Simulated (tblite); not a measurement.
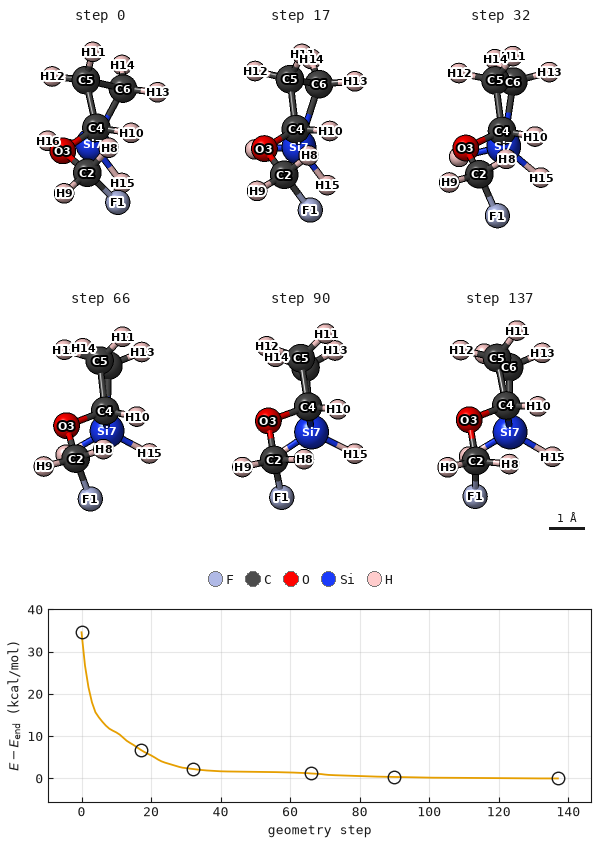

Frames of a relaxation of C$_{4}$H$_{9}$FOSi, marked on the history of the run. The picture is a ball-and-stick view, seen from a free direction.

Level of theory: GFN2-xTB geometry optimisation, gas phase in tblite. 

Describe the path.

Answer. The energy falls by 34.6 kcal/mol in 137 geometry steps. The atom that moves furthest after the best rigid fit is F1 (1.35 Å). Largest moves by element: F 1.35 Å, H 1.31 Å, Si 0.57 Å, O 0.54 Å, C 0.54 Å. Among the contacts that change: C2–O3 1.408 → 1.350 Å, C4–Si7 1.886 → 1.933 Å, C6–Si7 1.872 → 1.916 Å, C5–H12 1.128 → 1.088 Å. Among the angles between lasting bonds that change: C4–C5–C6 85.6° → 99.8°, C2–O3–C4 104.3° → 114.0°, C4–Si7–C6 66.8° → 75.5°. Among other motions, torsion angles change about O3–C4 by about 45°, C5–C6 by about 35°, C4–Si7 by about 30°. From step 0 to 17: H13 moves most (0.48 Å), energy −27.8 kcal/mol. From step 17 to 32: H13 moves most (0.54 Å), energy −4.55 kcal/mol. From step 32 to 66: H16 moves most (0.53 Å), energy −1.06 kcal/mol. From step 66 to 90: F1 moves most (0.47 Å), energy −0.85 kcal/mol. From step 90 to 137: H8 moves most (0.29 Å), energy −0.32 kcal/mol.

| step | E − E(0), kcal/mol |
| --- | --- |
| 0 | 0.00 |
| 1 | -7.88 |
| 2 | -13.02 |
| 3 | -16.58 |
| 4 | -18.93 |
| 5 | -20.15 |
| 6 | -21.18 |
| 7 | -22.10 |
| 8 | -22.82 |
| 9 | -23.30 |
| 10 | -23.71 |
| 17 | -27.81 |
| 23 | -30.55 |
| 30 | -32.15 |
| 37 | -32.77 |
| 43 | -32.96 |
| 50 | -33.04 |
| 57 | -33.13 |
| 63 | -33.28 |
| 70 | -33.68 |
| 77 | -33.98 |
| 84 | -34.15 |
| 90 | -34.28 |
| 97 | -34.38 |
| 104 | -34.45 |
| 110 | -34.47 |
| 117 | -34.50 |
| 124 | -34.53 |
| 130 | -34.60 |
| 137 | -34.60 |

Time and hardware: the GFN2-xTB geometry optimisation behind this (16 atoms in its input) took 2.6 s on one thread of Intel Xeon at 2.5 GHz, with a peak memory of 0.18 GiB. The host was shared with other jobs, which can slow a run.
